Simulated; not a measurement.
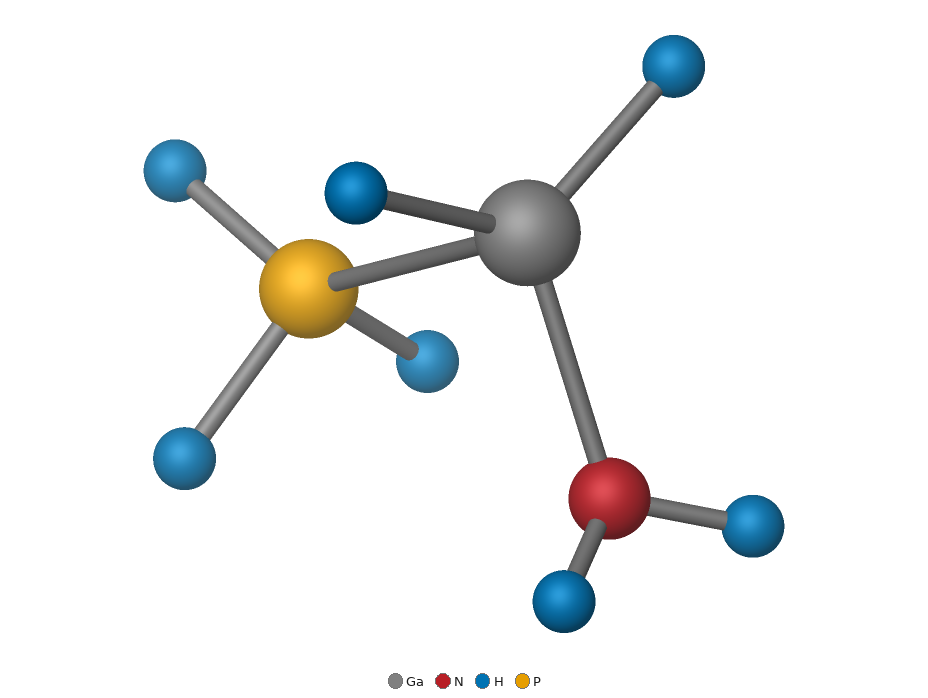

The picture comes from a calculation with the program.

A ball-and-stick model of a molecule. Every bond is drawn as one stick, whatever its order.

Count the atoms of each element.

Answer. GaH7NP, 10 atoms: 1 gallium, 7 hydrogen, 1 nitrogen and 1 phosphorus.

How many sets of symmetry-equivalent atoms are there?

Answer. 7: 1 Ga, 1 N, 2 H, 2 H, 1 P, 2 H, 1 H.

Cost: the PBE0-D4/def2-TZVP run behind this (10 atoms in its input) took 74 s of wall time on 4 threads of Arm Neoverse V1. The host was shared with other jobs. The program was a development build.
